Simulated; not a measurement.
# Layer-resolved density of states of B/Cu(100)

The density of states of B/Cu(100), projected onto the atoms of each layer (PBE, 6 × 6 k-points in the plane). Symbols along the top name the layers, the dashed line is the Fermi level. The brightest or darkest 1 % of values share one colour.

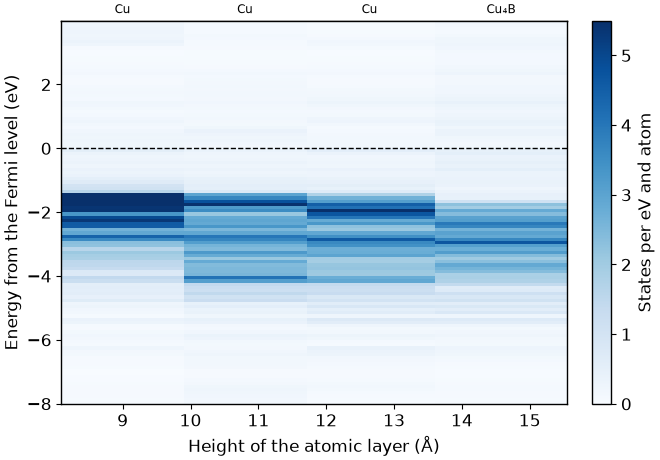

The filled Cu₄B states in this window gather around −2.7 eV: 52 % of them lie within 0.75 eV of it. Within 1 eV of the Fermi level the Cu₄B layer at 14.6 Å has the most states, 0.35 per eV and atom, and the Cu layer at 12.6 Å the fewest, 0.25. There is one B atom to 26.1 Å² of surface. B sits on the upper face alone, in hollows; whether it would rather sit elsewhere isn't told here. The lower face is bare.

Unless a measurement is named, the values are calculated.

Measured cost: 5.6 min on 4 threads of Arm Neoverse V1, shared host (relaxation of atoms and DOS, PBE, Cu16B, 17 atoms, k-mesh 6×6×1, cutoff 420 eV).
